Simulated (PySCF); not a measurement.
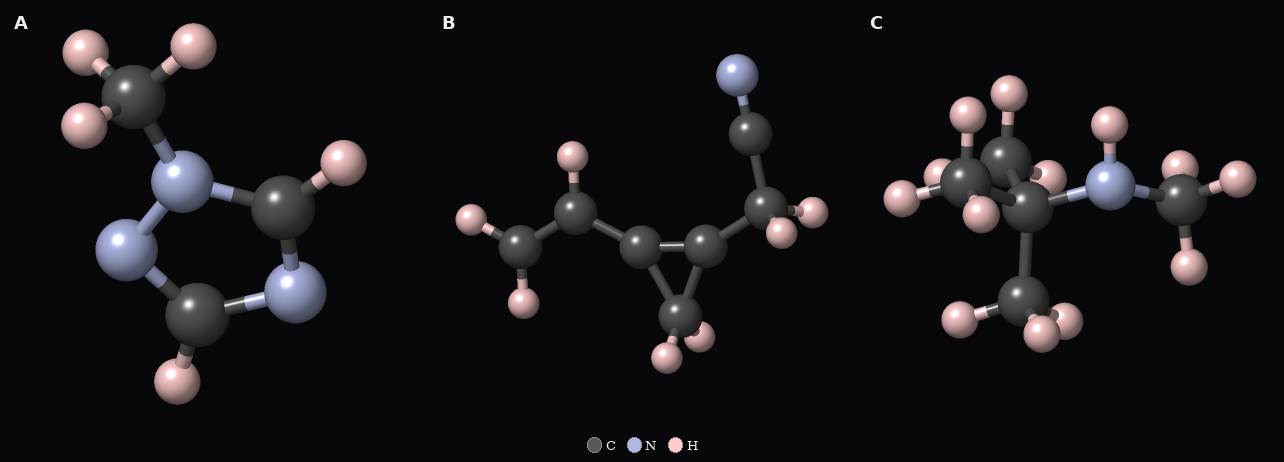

Simulated data, not a measurement (program: PySCF).

> Which panel belongs to which SMILES?
(1) Cn1cncn1
(2) CNC(C)(C)C
(3) C=CC1=C(CC#N)C1

A is (1), B is (3), C is (2).

Timing: 3 timed runs behind this (inputs of 11 to 19 atoms) took 20 to 66 s of wall time each, on one thread (processor not recorded).
